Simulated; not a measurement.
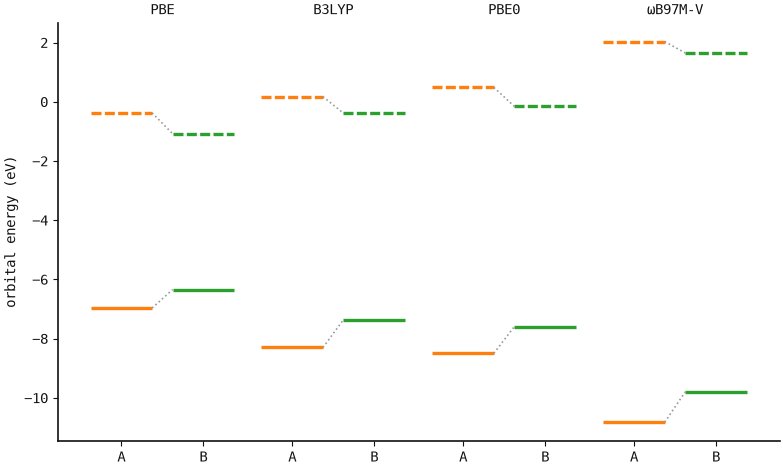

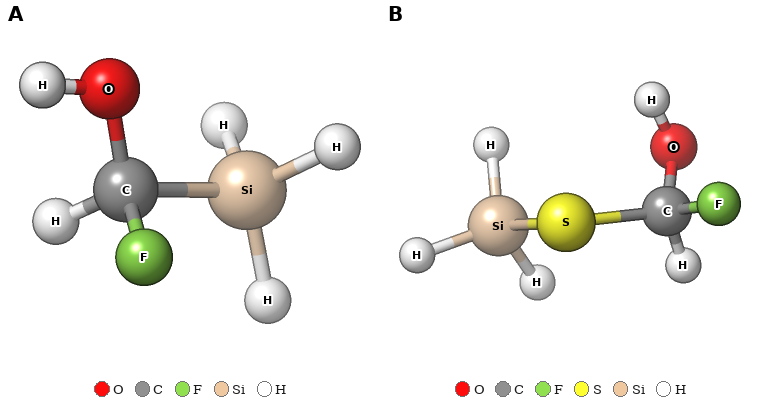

One change: A, CH₅FOSi (SMILES O[C@H](F)[SiH3]), becomes B, CH₅FOSSi (SMILES O[C@@H](F)S[SiH3]). SiH₃ on C is replaced by SiH₃S (bound through S). HOMO (solid) and LUMO (dashed) computed in def2-TZVPP at PBE0-D4/def2-TZVP geometries, both minima by their frequencies, gas phase. Empty levels above zero depend strongly on the basis.

Question: What does the change do to HOMO and LUMO?

Answer: PBE: the HOMO rises by 0.62 eV, the LUMO falls by 0.71 eV, and the separation goes from 6.59 to 5.26 eV. B3LYP: the HOMO rises by 0.94 eV, the LUMO falls by 0.56 eV, and the separation goes from 8.47 to 6.97 eV. PBE0: the HOMO rises by 0.90 eV, the LUMO falls by 0.64 eV, and the separation goes from 8.98 to 7.43 eV. ωB97M-V: the HOMO rises by 1.03 eV, the LUMO falls by 0.39 eV, and the separation goes from 12.86 to 11.44 eV.

Question: Do the functionals agree on the effect?

Answer: They agree on the direction for both levels; the HOMO shift lies between 0.62 and 1.03 eV and the LUMO shift between −0.71 and −0.39 eV, while the separations themselves differ by up to 6.3 eV between functionals.

Caveats: one conformer of each flexible molecule.
